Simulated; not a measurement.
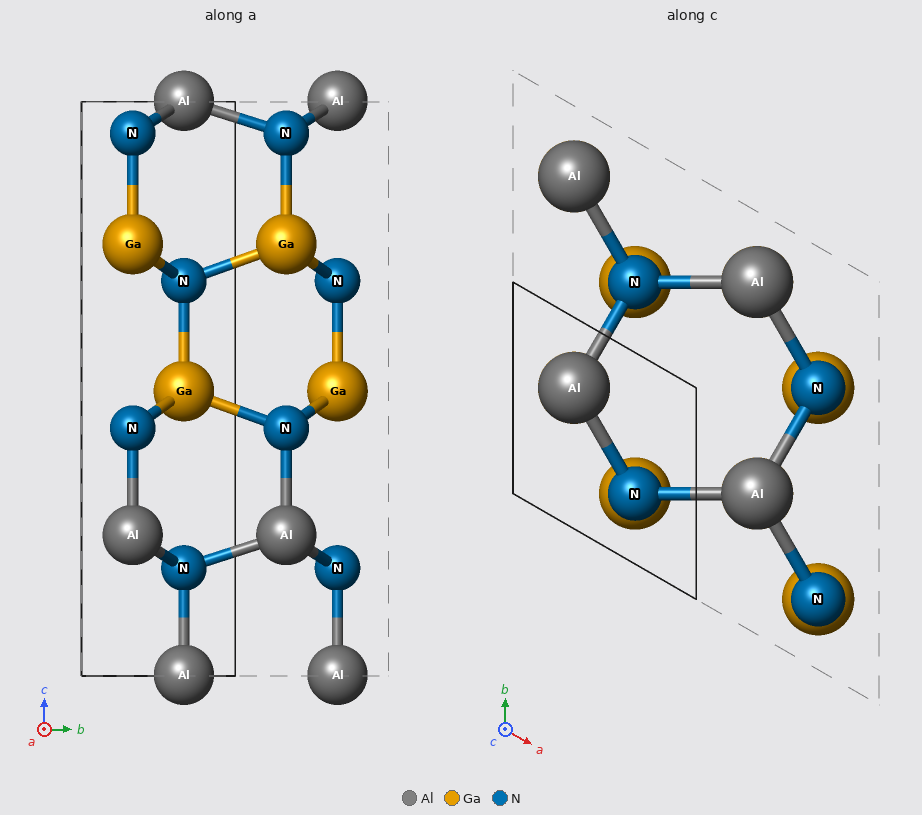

The crystal in a ball-and-stick representation, seen along the a axis and along the c axis. The structure is repeated 2×2×1 times; solid lines mark one conventional unit cell.

AlGaN₂, space group P3m1 (No. 156), a = 3.14 Å, b = 3.14 Å, c = 10.18 Å, α = 90.00°, β = 90.00°, γ = 120.00°.

Theory: difference of finished runs, DFT, r2SCAN, plane waves, PAW. Numerical settings: wavefunction cutoff 500 eV.

Does it come out as a metal, or with a gap?

An insulator at this level, with a gap of 3.27 eV.

The cell started as a structure type filled with these elements by a generator (whether the compound takes this form wasn't checked). Earlier steps of the study, as a rule a relaxation of our own, may have changed the cell and positions, so they can lie some per cent off the listed ones. It went into a calculation with the program.
